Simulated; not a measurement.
System: Ti₃SiO₈.

How it was computed, with an electronic-structure code: relaxed lattice of one prototype by several density functionals, zero stress, symmetry kept, spin-unpolarised plane waves.

| setting | value |
| --- | --- |
| prototype | rutile host |
| atoms in cell | 12 |
| periodic directions | 3 |

Describe the result: the volume per atom by functional. The cases: PBE; PBEsol; r2SCAN.

PBEsol gives 9.687 Å³, r2SCAN 9.719 Å³ and PBE 9.975 Å³.

| functional | volume per atom (Å³) | lattice constant a (Å) | lattice constant c (Å) |
| --- | --- | --- | --- |
| PBE | 9.975 | 4.537 | 5.816 |
| PBEsol | 9.687 | 4.488 | 5.770 |
| r2SCAN | 9.719 | 4.489 | 5.787 |

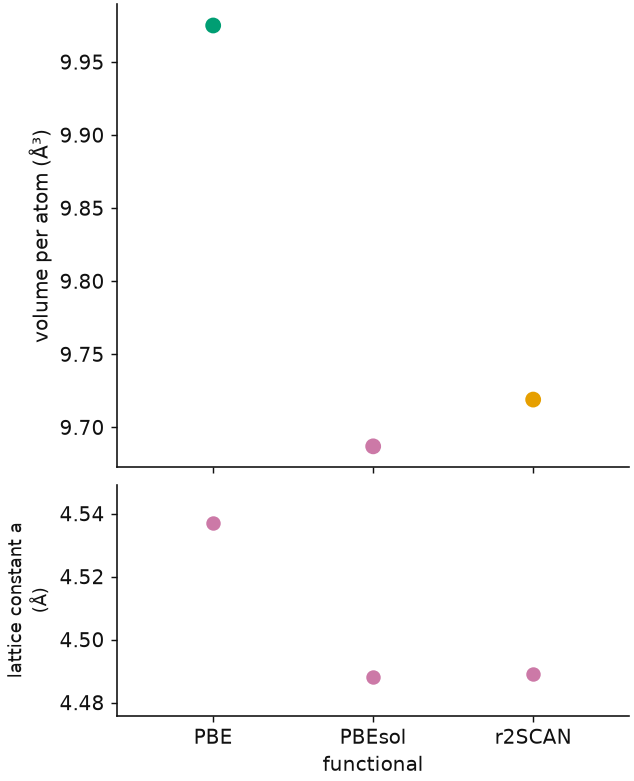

Run times: 3 timed runs behind this (inputs of 12 atoms) took 10 to 23 s of wall time each, on one NVIDIA H100 GPU, with 2 threads of AMD EPYC 7R13 (Zen 3). The machines were shared, and the program was a development build.
